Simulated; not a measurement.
# Transmission over the surface Brillouin zone: Σ3(111) grain boundary in bcc Mo with Re (substitutional)

Electrons pass Σ3(111) grain boundary in bcc Mo with Re (substitutional) along the stacking direction (PBE). Each point is one wave vector in the plane, which is kept on the way through; one spin is counted, at the Fermi level. The mesh has 16 × 16 points. Spin–orbit coupling is left out. The cell repeats in the plane, so there is one such atom to every 17 Å².

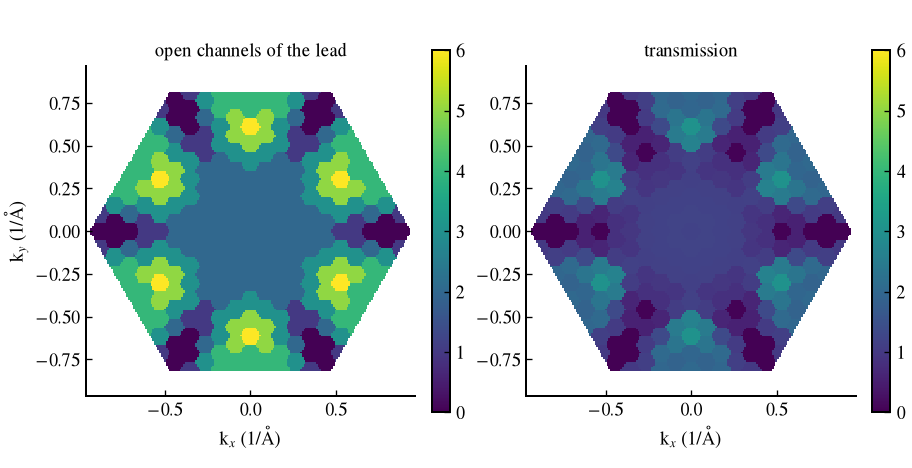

Averaged over the zone the lead offers 2.68 channels a cell and 1.3 pass, 47 %. Over 9 % of the zone the lead has no channel at this energy, so nothing can pass there.

Unless a measurement is named, the values are calculated.

The run (SCF and transmission, PBE, ReMo46, 47 atoms, k-mesh 7×7×1, cutoff 420 eV) took 5.9 min on 4 threads of Arm Neoverse V2, shared host.
